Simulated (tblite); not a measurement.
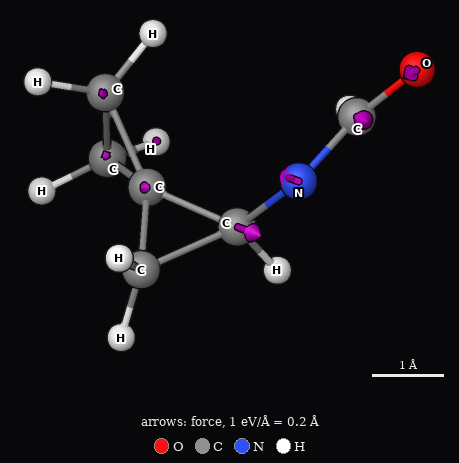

Starting geometry of C$_{6}$H$_{8}$NO (multiplicity 2) with the computed forces as purple arrows. Style: ball-and-stick. Shown at a tilt.

All numbers below come from GFN2-xTB geometry optimisation, gas phase (tblite 0.8.0). 

### Is this structure relaxed? If not, where do the atoms go?

It isn't relaxed: the largest force vector, on the N atom, is 3.94 eV/Å. The final displacements have little in common with the starting forces (cosine between the two patterns 0.17). The largest move after the best rigid fit is that of an H atom, 1.20 Å. By element the largest moves are H 1.20 Å, N 0.72 Å, O 0.58 Å, C 0.36 Å. Near-neighbour distances that change, for instance: C–N 1.487 → 1.362 Å, C–C 1.456 → 1.517 Å, C–H 1.091 → 1.135 Å, C–N 1.333 → 1.292 Å. Bond angles that change, for instance: C–N–C 112.4° → 134.5°, O–C–N 126.4° → 132.4°, O–C–H 119.9° → 116.7°. Among other motions, torsion angles change about C–N by about 70°. The energy falls by 0.601 eV in 111 geometry steps. The run took 0.64 s on 1 thread of Arm Neoverse V1, with other jobs on the host.
